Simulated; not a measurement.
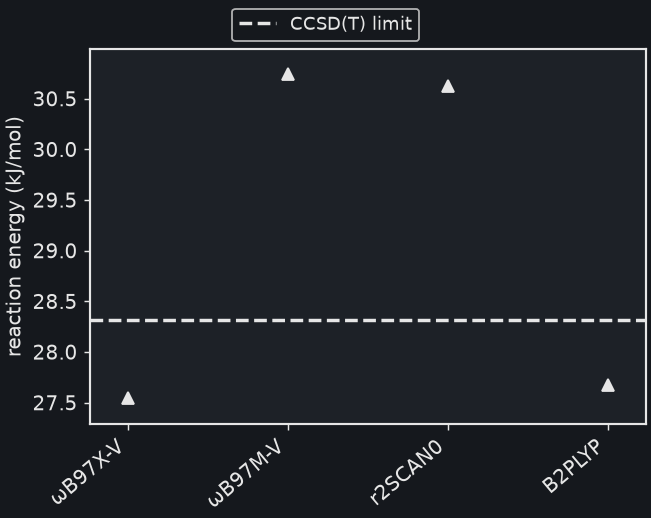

Electronic reaction energy of C₂H₈OSSi (CO[SiH2]CS) → C₂H₈OSSi ([SiH3]OCCS) (SMILES in brackets) at several levels (functionals in def2-TZVPP unless a basis is named), isolated molecules at PBE0-D4 triple-zeta geometries, minima by their frequencies, no zero-point or thermal terms. The line is frozen-core CCSD(T) at the basis limit (MP2 extrapolated from triple and quadruple zeta, plus CCSD(T) less MP2 in a smaller set). B2PLYP holds a correlation term that converges slowly with the basis, so part of the distance to the limit is basis error. No dispersion term is added to r2SCAN0 and B2PLYP.

**What do zero-point energy and temperature add?**

Zero-point change −2.9 kJ/mol; at 298.15 K and 1 bar the CCSD(T) limit plus thermal terms gives an enthalpy of reaction of 24.6 and a free energy of 25.4 kJ/mol (harmonic PBE0-D4 modes, ideal gas).

**Which level comes closest to the line (CCSD(T) limit), and which misses most?**

Closest B2PLYP (27.7 kJ/mol), against 28.3 kJ/mol; farthest ωB97M-V (30.7 kJ/mol).

Caveats: one conformer of each flexible molecule.
